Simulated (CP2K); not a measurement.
# C3H4ClF (SMILES C=C(Cl)CF): MNDOD

Aim: the vertical ionisation energy of C3H4ClF at MNDOD, from 2 runs. 

The results are computed with CP2K 2026.2.

## (1) Starting point

C3H4ClF has 9 atoms, charge 0, and is taken as a singlet. As SMILES, `C=C(Cl)CF`. The shape is that of a GFN2-xTB optimisation. This is one conformer, not always the lowest.

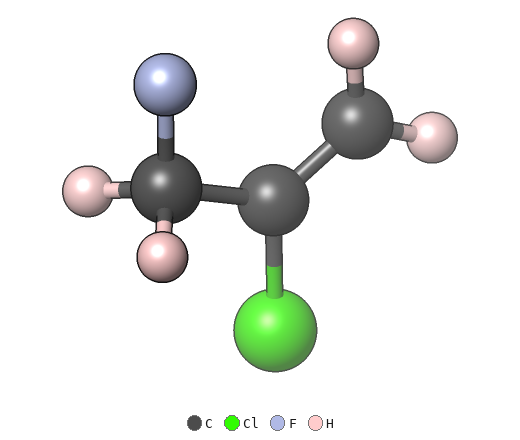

Viewed from a chosen angle; carbon dark grey, chlorine green, fluorine light blue, hydrogen pink.

## (2) Energy and forces at MNDOD

File run.inp:

```
&GLOBAL
   PROJECT run
   RUN_TYPE ENERGY_FORCE
   PRINT_LEVEL MEDIUM
&END GLOBAL
&FORCE_EVAL
   METHOD QS
   &DFT
      CHARGE 0
      MULTIPLICITY 1
      # Quickstep
      &QS
         METHOD MNDOD
         EPS_DEFAULT 1.0E-10
         &SE
            &COULOMB
               CUTOFF [angstrom] 50
               RC_RANGE [angstrom] 0
            &END COULOMB
            &EXCHANGE
               CUTOFF [angstrom] 50
               RC_RANGE [angstrom] 0
            &END EXCHANGE
         &END SE
      &END QS
      &POISSON
         PERIODIC NONE
         POISSON_SOLVER ANALYTIC
      &END POISSON
      &SCF
         SCF_GUESS ATOMIC
         EPS_SCF 1.0E-07
         MAX_SCF 100
         &DIAGONALIZATION
            ALGORITHM STANDARD
         &END DIAGONALIZATION
         &MIXING
            METHOD DIRECT_P_MIXING
            ALPHA 0.4
         &END MIXING
      &END SCF
      # extra output
      &PRINT
         &MOMENTS
            PERIODIC F
            REFERENCE COM
            MAX_MOMENT 1
         &END MOMENTS
         &MO ON
            ENERGIES T
            OCCUPATION_NUMBERS T
            NDIGITS 6
            &EACH
               QS_SCF 0
            &END EACH
            ADD_LAST NUMERIC
         &END MO
         &HIRSHFELD OFF
         &END HIRSHFELD
      &END PRINT
   &END DFT
   &SUBSYS
      # vacuum box
      &CELL
         ABC [angstrom] 11.8 11 11.3
         PERIODIC NONE
      &END CELL
      &COORD
         C      6.348005     6.489865     4.525950
         C      6.343355     5.543825     5.444340
         Cl     7.783435     4.691525     5.897050
         C      5.146725     5.069625     6.215520
         F      4.016565     5.739435     5.837290
         H      5.435175     6.997585     4.270040
         H      7.244395     6.780885     4.009950
         H      4.968235     4.002415     6.037700
         H      5.283245     5.242565     7.290050
      &END COORD
   &END SUBSYS
   # extra output
   &PRINT
      &FORCES ON
      &END FORCES
   &END PRINT
&END FORCE_EVAL
```

Launch:

```bash
$ OMP_NUM_THREADS=1 cp2k.psmp run.inp > run.out
```

The log of the run:

```text
CP2K| version string:                                       CP2K version 2026.2
[...]
 GLOBAL| Method name                                                        CP2K
[...]
 GLOBAL| Run type                                                   ENERGY_FORCE
[...]
                             - Atoms:                                          9
[...]
                             - Spherical basis functions:                     29
[...]
 Number of electrons:                                                         30
[...]
     1 P_Mix/Diag. 0.40E+00    0.0     0.77626779       -36.8866466320 -3.69E+01
[...]
    16 DIIS/Diag.  0.50E-07    0.0     0.00000008       -43.5212616404 -1.62E-12
  *** SCF run converged in    16 steps ***
  Core-core repulsion energy [eV]:                           2180.05869714491701
  Core Hamiltonian energy [eV]:                             -1927.81401631467816
  Two-electron integral energy [eV]:                        -2873.03687449634526
  Electronic energy [eV]:                                   -3364.33245356285079
  Total energy [eV]:                                        -1184.27375641793378
  Atomic reference energy [eV]:                              1182.45438443578382
  Heat of formation [kcal/mol]:                               -41.95571794253145
[...]
 SE_DIPOLE| Moment [Debye]         -0.43778340      -0.12245192       0.20260538
 SE_DIPOLE| Derivative [a.u.]       0.00000000       0.00000000       0.00000000
 ENERGY| Total FORCE_EVAL ( QS ) energy [hartree]            -43.521261640377681
 FORCES| Atomic forces [hartree/bohr]
 FORCES|   Atom     x               y               z               |f|
 FORCES|      1  8.98995313E-03  1.65329668E-02 -1.84813777E-02   2.63764966E-02
 FORCES|      2  9.99234892E-03 -2.37409625E-02  2.05625092E-02   3.29590218E-02
 FORCES|      3  9.31833279E-03 -2.02563549E-03 -4.12700892E-04   9.54488591E-03
 FORCES|      4 -3.42581092E-02  1.66790000E-02 -7.66855773E-03   3.88666163E-02
 FORCES|      5 -8.42616800E-04 -5.66256532E-03  5.68758367E-03   8.06989821E-03
 FORCES|      6 -5.72957200E-03  1.19641881E-02 -1.00426165E-02   1.66380269E-02
 FORCES|      7  7.88305221E-03  8.32702759E-03 -1.00708758E-02   1.52612070E-02
 FORCES|      8 -5.03331487E-04 -2.18243842E-02 -5.86397762E-04   2.18380620E-02
 FORCES|      9  5.14994245E-03 -2.49634978E-04  2.10124336E-02   2.16357711E-02
 FORCES| Sum    -1.07552856E-16  3.74700271E-16 -7.49400542E-16
 FORCES| Total atomic force                                       8.44730183E-16
[...]
```

Wall time 0.28 s (1 thread of Arm Neoverse V1, shared host).

## (3) The doublet cation, same level

File calc.inp:

```
&GLOBAL
 PROJECT_NAME calc
 RUN_TYPE ENERGY_FORCE
 PRINT_LEVEL MEDIUM
&END GLOBAL

&FORCE_EVAL
 METHOD QUICKSTEP
 &DFT
  CHARGE 1
  MULTIPLICITY 2
  LSD T
  &QS
   METHOD MNDOD
   EPS_DEFAULT 1.0E-10
   &SE
    &COULOMB
     CUTOFF [angstrom] 50
     RC_RANGE [angstrom] 0
    &END COULOMB
    &EXCHANGE
     CUTOFF [angstrom] 50
     RC_RANGE [angstrom] 0
    &END EXCHANGE
   &END SE
  &END QS
  &POISSON
   PERIODIC NONE
   POISSON_SOLVER ANALYTIC
  &END POISSON
  &SCF
   SCF_GUESS ATOMIC
   EPS_SCF 1.0E-07
   MAX_SCF 30
   &OT ON
    MINIMIZER DIIS
    PRECONDITIONER FULL_SINGLE_INVERSE
   &END OT
   &OUTER_SCF
    EPS_SCF 1.0E-07
    MAX_SCF 10
   &END OUTER_SCF
  &END SCF
  &PRINT
   &MOMENTS
    PERIODIC F
    REFERENCE COM
    MAX_MOMENT 1
   &END MOMENTS
   &MO_CUBES
    NLUMO 3
    NHOMO -1
    WRITE_CUBE F
   &END MO_CUBES
   &HIRSHFELD OFF
   &END HIRSHFELD
  &END PRINT
 &END DFT
 &SUBSYS
  &CELL
   ABC [angstrom] 11.8 11 11.3
   PERIODIC NONE
  &END CELL
  &COORD
   C      6.348005     6.489865     4.525950
   C      6.343355     5.543825     5.444340
   Cl     7.783435     4.691525     5.897050
   C      5.146725     5.069625     6.215520
   F      4.016565     5.739435     5.837290
   H      5.435175     6.997585     4.270040
   H      7.244395     6.780885     4.009950
   H      4.968235     4.002415     6.037700
   H      5.283245     5.242565     7.290050
  &END COORD
 &END SUBSYS
 &PRINT
  &FORCES ON
  &END FORCES
 &END PRINT
&END FORCE_EVAL
```

Launch:

```bash
$ OMP_NUM_THREADS=1 cp2k.psmp -i calc.inp -o calc.out
```

The log of the run:

```text
CP2K| version string:                                       CP2K version 2026.2
[...]
 GLOBAL| Method name                                                        CP2K
[...]
 GLOBAL| Run type                                                   ENERGY_FORCE
[...]
                             - Atoms:                                          9
[...]
                             - Spherical basis functions:                     29
[...]
 Number of electrons:                                                         15
[...]
     1 OT DIIS     0.80E-01    0.0     0.16969819       -36.9434278713 -3.69E+01
[...]
    27 OT DIIS     0.80E-01    0.0     0.00000009       -43.1588648340 -2.86E-12
  *** SCF run converged in    27 steps ***
  Core-core repulsion energy [eV]:                           2180.05869714491701
  Core Hamiltonian energy [eV]:                             -1882.74335456372228
  Two-electron integral energy [eV]:                        -2943.45556078637219
  Electronic energy [eV]:                                   -3354.47113495690837
  Total energy [eV]:                                        -1174.41243781199137
  Atomic reference energy [eV]:                              1182.45438443578382
  Heat of formation [kcal/mol]:                               185.45170947284700
[...]
 SE_DIPOLE| Moment [Debye]         -3.55292462      -0.56775094       1.42024556
 SE_DIPOLE| Derivative [a.u.]       0.00000000       0.00000000       0.00000000
 *** WARNING in qs_scf_post_se.F:140 :: Printing of MO cube files not ***
 *** implemented for Semi-Empirical method.                           ***
 ENERGY| Total FORCE_EVAL ( QS ) energy [hartree]            -43.158864834031917
 FORCES| Atomic forces [hartree/bohr]
 FORCES|   Atom     x               y               z               |f|
 FORCES|      1  8.79813708E-03  7.04567431E-02 -7.07366263E-02   1.00225896E-01
 FORCES|      2  5.20116401E-02 -1.01803671E-01  8.53854533E-02   1.42688030E-01
 FORCES|      3 -2.36532931E-02  1.91421086E-02 -1.23743746E-02   3.28484968E-02
 FORCES|      4 -5.38607141E-02  1.86471387E-02 -4.73433657E-03   5.71935857E-02
 FORCES|      5  8.27160446E-03 -7.74336586E-03  5.47290639E-03   1.25829988E-02
 FORCES|      6 -1.08814404E-02  1.47338659E-02 -1.13831840E-02   2.15654684E-02
 FORCES|      7  1.18197003E-02  9.95843402E-03 -1.26858326E-02   1.99951512E-02
 FORCES|      8  5.98948852E-04 -2.36746515E-02 -1.47445812E-03   2.37280823E-02
 FORCES|      9  6.89541683E-03  2.83398324E-04  2.25304526E-02   2.35637090E-02
 FORCES| Sum     9.22872889E-16  5.06539255E-16 -5.41233725E-16
 FORCES| Total atomic force                                       1.18372730E-15
[...]
```

It took 1.6 s on 1 thread of Arm Neoverse V1, shared host.

## (4) Summary of results

At MNDOD:

| quantity | value |
| --- | --- |
| singlet C3H4ClF: total energy | -43.52126 Eh |
| singlet C3H4ClF: dipole moment | 0.50 D |
| singlet C3H4ClF: HOMO energy | -10.18 eV |
| singlet C3H4ClF: heat of formation at this unrelaxed shape | -42.0 kcal/mol |
| singlet C3H4ClF: largest force on an atom | 1.999 eV/Å |
| doublet cation: total energy | -43.15886 Eh |
| doublet cation: heat of formation at this unrelaxed shape | 185.5 kcal/mol |
| doublet cation: largest force on an atom | 7.337 eV/Å |
| vertical ionisation energy (to the doublet cation) | 9.861 eV |

Removing an electron at fixed nuclei costs 9.86 eV (227 kcal/mol). The largest force (singlet C3H4ClF) is 2.00 eV/Å: the shape isn't a stationary point for this species at this level.
